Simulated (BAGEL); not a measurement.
**doublet SiH3SeF+ at 5 levels**

We compute a comparison of 5 runs (UHF/STO-3G, ROHF/6-31G*, UHF/6-31G*, ROHF/cc-pVDZ, UHF/cc-pVDZ) of doublet SiH3SeF+. 

The calculation is run with BAGEL 1.2.2.

1 further run of the same task is left out (it didn't finish). Runs told in other sessions of the task aren't counted.

## Step 1: Starting point

SiH3SeF+ has 6 atoms, charge +1, and is taken as a doublet. As SMILES of the parent species, `F[SiH2][SeH]`. The shape is that of a PBE0-D4/def2-TZVP optimisation. This is one conformer, not always the lowest. That shape belongs to the parent species and isn't relaxed for this state.

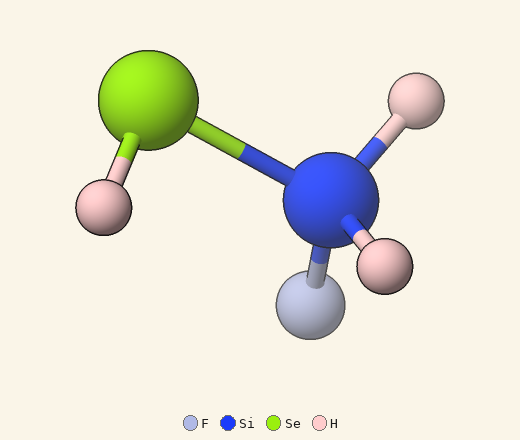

The structure, seen from a chosen angle (fluorine light blue, silicon blue, selenium green, hydrogen pink).

## Step 2: A single-point energy at UHF/STO-3G (density fitting with qzvpp-jkfit) (run 1)

The input, hf.json:

```json
{ "bagel" : [

{
  "title" : "molecule",
  "basis" : "sto-3g",
  "df_basis" : "qzvpp-jkfit",
  "angstrom" : true,
  "geometry" : [
    { "atom" : "F", "xyz" : [      -1.787400,       0.175300,      -0.076900 ] },
    { "atom" : "Si", "xyz" : [      -0.253500,       0.043600,      -0.504100 ] },
    { "atom" : "Se", "xyz" : [       1.151300,       0.690300,       1.141300 ] },
    { "atom" : "H", "xyz" : [      -0.029000,      -1.374700,      -0.856500 ] },
    { "atom" : "H", "xyz" : [      -0.010800,       0.965800,      -1.634200 ] },
    { "atom" : "H", "xyz" : [       0.971300,      -0.564300,       1.884000 ] }
  ]
},

{ "title" : "uhf", "charge" : 1, "nopen" : 1 },

{ "title" : "print", "file" : "orbitals.molden", "orbitals" : true }

]}
```

Run with:

```console
$ BAGEL_NUM_THREADS=1 BAGEL hf.json > hf.out
```

The program printed:

```text
* using 1 threads per process

  ===============================================================
  ===============================================================

  *** Geometry ***

  { "atom" : "F", "xyz" : [     -3.377696,      0.331269,     -0.145320 ] },
  { "atom" : "Si", "xyz" : [     -0.479046,      0.082392,     -0.952611 ] },
  { "atom" : "Se", "xyz" : [      2.175642,      1.304478,      2.156744 ] },
  { "atom" : "H", "xyz" : [     -0.054802,     -2.597807,     -1.618550 ] },
  { "atom" : "H", "xyz" : [     -0.020409,      1.825097,     -3.088190 ] },
  { "atom" : "H", "xyz" : [      1.835491,     -1.066372,      3.560244 ] },

  Number of auxiliary basis functions:      525

  Since a DF basis is specified, we compute 2- and 3-index integrals:
    o Being stored without compression. Storage requirement is 0.005 GB

  Number of basis functions:       35
  Number of electrons      :       60

    * METHOD: MOLECULE                             0.23

  *** Open-shell HF ***

  === Nuclear Repulsion ===
   245.9733572645

      * DIIS with orbital gradients will be used.

  === UHF iteration (sto-3g) ===
      0      -2758.65648318          0.02332935           0.08
      1      -2758.73374736          0.00544067           0.08
      2      -2758.73818132          0.00160601           0.09
[... 14 lines of this table left out ...]
     17      -2758.73895188          0.00000000           0.09
    * SCF iteration converged.

    * S^2 (UHF) is 0.7566

    * Permanent dipole moment:
           (   -0.666805,     0.623855,    -0.174534) a.u.

    * METHOD: UHF                                  1.71

    * METHOD: PRINT                                0.00

  ===============================================================
```

Run time: 2.1 s. Hardware: 1 thread of Arm Neoverse V1, shared host.

## Step 3: The energy at ROHF/6-31G(d) (density fitting with qzvpp-jkfit, spherical functions) (run 2)

The input, input.json:

```json
{ "bagel" : [

{
  "title" : "molecule",
  "basis" : "6-31gs.json",
  "df_basis" : "qzvpp-jkfit",
  "angstrom" : true,
  "geometry" : [
    { "atom" : "F", "xyz" : [      -1.787400,       0.175300,      -0.076900 ] },
    { "atom" : "Si", "xyz" : [      -0.253500,       0.043600,      -0.504100 ] },
    { "atom" : "Se", "xyz" : [       1.151300,       0.690300,       1.141300 ] },
    { "atom" : "H", "xyz" : [      -0.029000,      -1.374700,      -0.856500 ] },
    { "atom" : "H", "xyz" : [      -0.010800,       0.965800,      -1.634200 ] },
    { "atom" : "H", "xyz" : [       0.971300,      -0.564300,       1.884000 ] }
  ]
},

{
  "title" : "rohf",
  "charge" : 1,
  "nopen" : 1
},

{
  "title" : "print",
  "file" : "orbitals.molden",
  "orbitals" : true
}

]}
```

The basis set 6-31G* is read from a file made from the Basis Set Exchange's data (not shown).

Run with:

```console
$ BAGEL_NUM_THREADS=1 BAGEL input.json > input.out
```

The program printed:

```text
* using 1 threads per process

  ===============================================================
  ===============================================================

  *** Geometry ***

  { "atom" : "F", "xyz" : [     -3.377696,      0.331269,     -0.145320 ] },
  { "atom" : "Si", "xyz" : [     -0.479046,      0.082392,     -0.952611 ] },
  { "atom" : "Se", "xyz" : [      2.175642,      1.304478,      2.156744 ] },
  { "atom" : "H", "xyz" : [     -0.054802,     -2.597807,     -1.618550 ] },
  { "atom" : "H", "xyz" : [     -0.020409,      1.825097,     -3.088190 ] },
  { "atom" : "H", "xyz" : [      1.835491,     -1.066372,      3.560244 ] },

  Number of auxiliary basis functions:      525

  Since a DF basis is specified, we compute 2- and 3-index integrals:
    o Being stored without compression. Storage requirement is 0.021 GB

  Number of basis functions:       70
  Number of electrons      :       60

    * METHOD: MOLECULE                             0.32

  *** Open-shell HF ***

  === Nuclear Repulsion ===
   245.9733572645

      * DIIS with orbital gradients will be used.

  === ROHF iteration (6-31gs.json) ===
      0      -2789.20348260          0.03783906           0.20
      1      -2789.32709611          0.02378222           0.19
      2      -2789.36546015          0.01482446           0.19
[... 19 lines of this table left out ...]
     22      -2789.38907678          0.00000001           0.19
    * SCF iteration converged.

    * S^2 (ROHF) is 0.7500

    * Permanent dipole moment:
           (   -1.218092,     0.318477,    -0.324028) a.u.

    * METHOD: ROHF                                 4.72

    * METHOD: PRINT                                0.01

  ===============================================================
```

It took 5.4 s on 1 thread of Arm Neoverse V1, shared host; peak memory 0.12 GiB.

## Step 4: A single-point energy at UHF/6-31G(d) (density fitting with qzvpp-jkfit, spherical functions) (run 3)

The input, calc.json:

```json
{ "bagel" : [

{
  "title" : "molecule",
  "basis" : "6-31gs.json",
  "df_basis" : "qzvpp-jkfit",
  "angstrom" : "true",
  "geometry" : [
    { "atom" : "F", "xyz" : [   -1.787400,    0.175300,   -0.076900 ] },
    { "atom" : "Si", "xyz" : [   -0.253500,    0.043600,   -0.504100 ] },
    { "atom" : "Se", "xyz" : [    1.151300,    0.690300,    1.141300 ] },
    { "atom" : "H", "xyz" : [   -0.029000,   -1.374700,   -0.856500 ] },
    { "atom" : "H", "xyz" : [   -0.010800,    0.965800,   -1.634200 ] },
    { "atom" : "H", "xyz" : [    0.971300,   -0.564300,    1.884000 ] }
  ]
},
{ "title" : "uhf", "charge" : 1, "nopen" : 1 },
{ "title" : "print", "file" : "orbitals.molden", "orbitals" : "true" }

]}
```

The basis set 6-31G* is read from a file made from the Basis Set Exchange's data (not shown).

Run with:

```console
$ BAGEL_NUM_THREADS=1 BAGEL calc.json > calc.out
```

The program printed:

```text
* using 1 threads per process

  ===============================================================
  ===============================================================

  *** Geometry ***

  { "atom" : "F", "xyz" : [     -3.377696,      0.331269,     -0.145320 ] },
  { "atom" : "Si", "xyz" : [     -0.479046,      0.082392,     -0.952611 ] },
  { "atom" : "Se", "xyz" : [      2.175642,      1.304478,      2.156744 ] },
  { "atom" : "H", "xyz" : [     -0.054802,     -2.597807,     -1.618550 ] },
  { "atom" : "H", "xyz" : [     -0.020409,      1.825097,     -3.088190 ] },
  { "atom" : "H", "xyz" : [      1.835491,     -1.066372,      3.560244 ] },

  Number of auxiliary basis functions:      525

  Since a DF basis is specified, we compute 2- and 3-index integrals:
    o Being stored without compression. Storage requirement is 0.021 GB

  Number of basis functions:       70
  Number of electrons      :       60

    * METHOD: MOLECULE                             0.32

  *** Open-shell HF ***

  === Nuclear Repulsion ===
   245.9733572645

      * DIIS with orbital gradients will be used.

  === UHF iteration (6-31gs.json) ===
      0      -2789.20348260          0.03783906           0.20
      1      -2789.33102783          0.02374740           0.19
      2      -2789.36932715          0.01480485           0.19
[... 19 lines of this table left out ...]
     22      -2789.39328114          0.00000001           0.19
    * SCF iteration converged.

    * S^2 (UHF) is 0.7604

    * Permanent dipole moment:
           (   -1.219048,     0.316328,    -0.324016) a.u.

    * METHOD: UHF                                  4.66

    * METHOD: PRINT                                0.01

  ===============================================================
```

Wall time 5.4 s (1 thread of Arm Neoverse V1, shared host); peak memory 0.12 GiB.

Run 4 isn't shown in full; the table further down has it.

## Step 5: The energy at UHF/cc-pVDZ (density fitting with qzvpp-jkfit) (run 5)

The input, calc.json:

```json
{ "bagel" : [

{
  "title" : "molecule",
  "basis" : "cc-pvdz.json",
  "df_basis" : "qzvpp-jkfit",
  "angstrom" : "true",
  "geometry" : [
    { "atom" : "F", "xyz" : [      -1.787400,       0.175300,      -0.076900 ] },
    { "atom" : "Si", "xyz" : [      -0.253500,       0.043600,      -0.504100 ] },
    { "atom" : "Se", "xyz" : [       1.151300,       0.690300,       1.141300 ] },
    { "atom" : "H", "xyz" : [      -0.029000,      -1.374700,      -0.856500 ] },
    { "atom" : "H", "xyz" : [      -0.010800,       0.965800,      -1.634200 ] },
    { "atom" : "H", "xyz" : [       0.971300,      -0.564300,       1.884000 ] }
  ]
},

{
  "title" : "uhf",
  "charge" : 1,
  "nopen" : 1
},

{
  "title" : "print",
  "file" : "orbitals.molden",
  "orbitals" : "true"
}

]}
```

The basis set cc-pVDZ is read from a file made from the Basis Set Exchange's data (not shown).

Run with:

```console
$ BAGEL_NUM_THREADS=1 BAGEL calc.json > calc.out
```

The program printed:

```text
* using 1 threads per process

  ===============================================================
  ===============================================================

  *** Geometry ***

  { "atom" : "F", "xyz" : [     -3.377696,      0.331269,     -0.145320 ] },
  { "atom" : "Si", "xyz" : [     -0.479046,      0.082392,     -0.952611 ] },
  { "atom" : "Se", "xyz" : [      2.175642,      1.304478,      2.156744 ] },
  { "atom" : "H", "xyz" : [     -0.054802,     -2.597807,     -1.618550 ] },
  { "atom" : "H", "xyz" : [     -0.020409,      1.825097,     -3.088190 ] },
  { "atom" : "H", "xyz" : [      1.835491,     -1.066372,      3.560244 ] },

  Number of auxiliary basis functions:      525

  Since a DF basis is specified, we compute 2- and 3-index integrals:
    o Being stored without compression. Storage requirement is 0.023 GB

  Number of basis functions:       74
  Number of electrons      :       60

    * METHOD: MOLECULE                             0.30

  *** Open-shell HF ***

  === Nuclear Repulsion ===
   245.9733572645

      * DIIS with orbital gradients will be used.

  === UHF iteration (cc-pvdz.json) ===
      0      -2789.47141211          0.03064292           0.21
      1      -2789.62174925          0.01855848           0.20
      2      -2789.65894876          0.01102839           0.20
[... 17 lines of this table left out ...]
     20      -2789.68222449          0.00000001           0.21
    * SCF iteration converged.

    * S^2 (UHF) is 0.7599

    * Permanent dipole moment:
           (   -1.235182,     0.345490,    -0.295685) a.u.

    * METHOD: UHF                                  4.56

    * METHOD: PRINT                                0.01

  ===============================================================
```

It took 5.1 s on 1 thread of Arm Neoverse V1, shared host; peak memory 0.12 GiB.

## Step 6: The series

```
run                                                                level   energy (Eh)   ⟨S²⟩  wall time
  1                        UHF/STO-3G (density fitting with qzvpp-jkfit)  -2758.738952  0.757      2.1 s
  2  ROHF/6-31G* (density fitting with qzvpp-jkfit, spherical functions)  -2789.389077  0.750      5.4 s
  3   UHF/6-31G* (density fitting with qzvpp-jkfit, spherical functions)  -2789.393281  0.760      5.4 s
  4                      ROHF/cc-pVDZ (density fitting with qzvpp-jkfit)  -2789.678194  0.750      4.8 s
  5                       UHF/cc-pVDZ (density fitting with qzvpp-jkfit)  -2789.682224  0.760      5.1 s
```

## Step 7: Results

| quantity | value |
| --- | --- |
| run 5: total energy | -2789.68222 Eh |
| run 5: ⟨S²⟩ | 0.760 |

In words: In run 1 the basis is minimal, so the values are rough. All runs together took 23 s, the longest 5.4 s.
